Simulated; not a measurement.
# STM images of two layers of 1T-GeBr₂

Constant-current images of two layers of 1T-GeBr₂, simulated with PBE-D4, 24 × 24 k-points in the plane, at a sample bias of −2.5 V and +2.5 V. Heights count from the topmost atom.

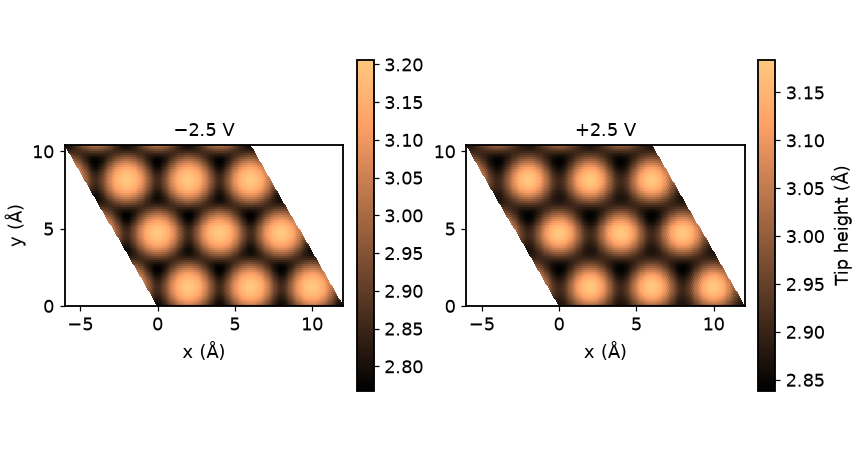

At −2.5 V, where electrons tunnel out of filled states of the sample, the tip stands highest over a Br atom of the outermost layer, and its height varies by 0.44 Å. At +2.5 V, where electrons tunnel into empty states of the sample, the tip stands highest over a Br atom of the outermost layer, and its height varies by 0.35 Å. Both polarities show the maximum at the same kind of site. The images rest on the density of states at the tip's centre (Tersoff–Hamann), without a real tip's shape or forces. Whether such a sheet can be made isn't tested here.

The run (SCF and DOS, PBE-D4, GeBr2, 6 atoms, k-mesh 24×24×1, cutoff 420 eV) took 24 s on 4 threads of Arm Neoverse V2, shared host.
